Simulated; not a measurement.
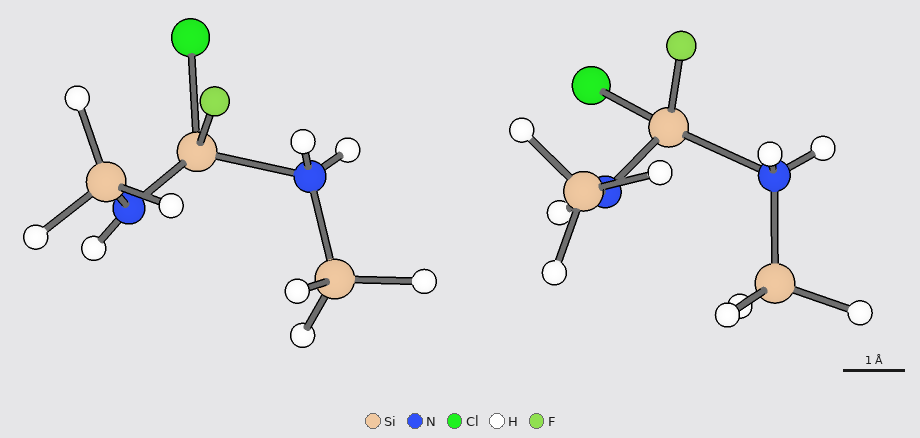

Two geometries of Si3N2H9ClF (multiplicity 2) (started from a transition state, displaced along its imaginary mode), drawn at one scale. One is the start of a relaxation, the other its converged end. The picture is a ball-and-stick view, seen at a tilt.

These are results of UKS PBE0-D4/def2-TZVP, not measurements. Set-up: force threshold 0.005 eV/Å; at most 200 steps.

Q: Which one is relaxed?

A: The right one is the relaxed one. The Cl atom moves most after the best rigid fit: 1.45 Å. By element the largest moves are Cl 1.45 Å, F 1.23 Å, H 1.14 Å, N 0.61 Å, Si 0.45 Å. Among the contacts that change: F–Si 2.410 → 3.351 Å, N–Si 1.951 → 2.210 Å, F–Si 1.844 → 1.616 Å, H–N 0.961 → 1.017 Å. Bond angles that change, for instance: N–Si–Cl 109.4° → 162.8°, N–Si–Cl 132.9° → 102.3°, N–Si–F 83.7° → 108.0°. Among other motions, groups turn about N–Si by about 40°. The energy falls by 23.2 kcal/mol in 33 geometry steps. The largest force component goes from 2.7 to 0.0026 eV/Å.

Time and hardware: the PBE0-D4/def2-TZVP run behind this (16 atoms in its input) took 2.2 min on one NVIDIA H100 GPU, with 5 threads of AMD EPYC 7R13. The host and GPU were shared, and the program was a development build.
